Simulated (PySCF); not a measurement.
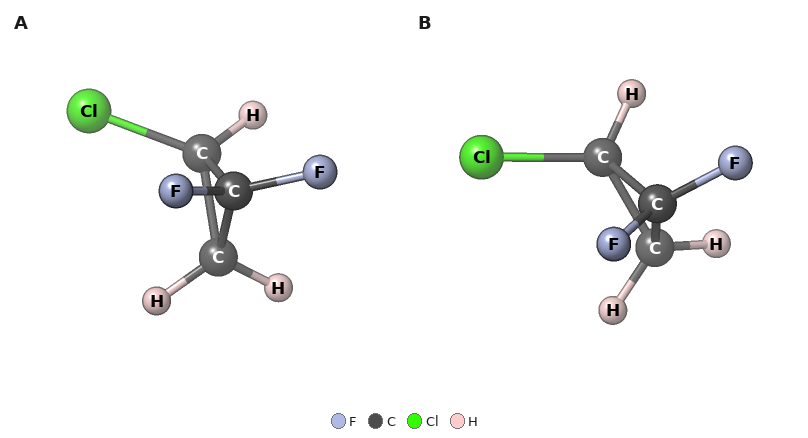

Depth is shown by fading: the farther an atom, the more it takes the colour of the background. The computed structure is the end point of a PBE0-D3(BJ)/def2-SVP optimisation. No frequency run is at hand to confirm it as a minimum.

### How are A and B related: the same structure turned, mirror images, conformers, diastereomers or constitutional isomers?

They are the same structure, C3H3ClF2 (FC1(F)C[C@H]1Cl), seen from two directions: a rotation takes one into the other. The geometry is chiral (C1), so its mirror image would differ.

Timing: the PBE0-D3(BJ)/def2-SVP geometry optimisation behind this (9 atoms in its input) took 22 s on one thread (processor not recorded).
